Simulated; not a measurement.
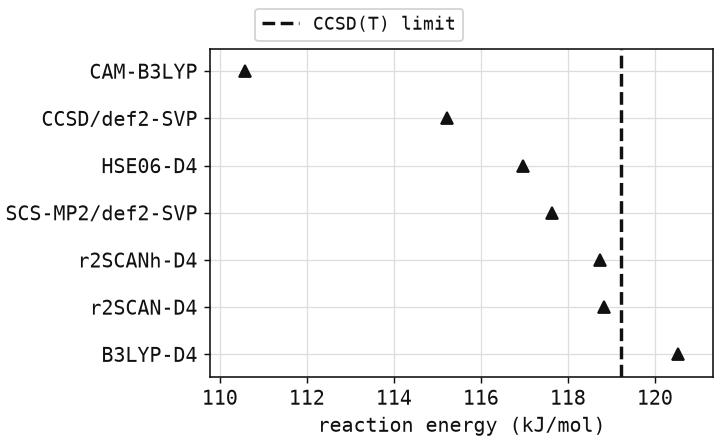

Electronic reaction energy of SnH₄S₄ ([SH][Sn]([SH])([SH])[SH]) + CH₅N (CN) → SnH₄S₃ ([SH][SnH]([SH])[SH]) + CH₅NS (NCS) (SMILES in brackets) at several levels (functionals in def2-TZVPP unless a basis is named), isolated molecules at PBE0-D4 triple-zeta geometries, minima by their frequencies, no zero-point or thermal terms. The line is frozen-core CCSD(T) at the basis limit (MP2 extrapolated from triple and quadruple zeta, plus CCSD(T) less MP2 in a smaller set). No dispersion term is added to CAM-B3LYP. The distance of CCSD/def2-SVP and SCS-MP2/def2-SVP to the limit includes basis error. Core potentials past Kr.

Q: What do zero-point energy and temperature add?

A: Zero-point change −7.2 kJ/mol; at 298.15 K and 1 bar the CCSD(T) limit plus thermal terms gives an enthalpy of reaction of 110.1 and a free energy of 110.2 kJ/mol (harmonic PBE0-D4 modes, ideal gas).

Q: What range do the values span, the line included?

A: From 110.6 kJ/mol (CAM-B3LYP) to 120.5 kJ/mol (B3LYP-D4).

Note: outer-core shells are correlated without core-valence functions, which makes the correlated values less sure; spin-orbit coupling is left out, and with Sn it can shift these values.
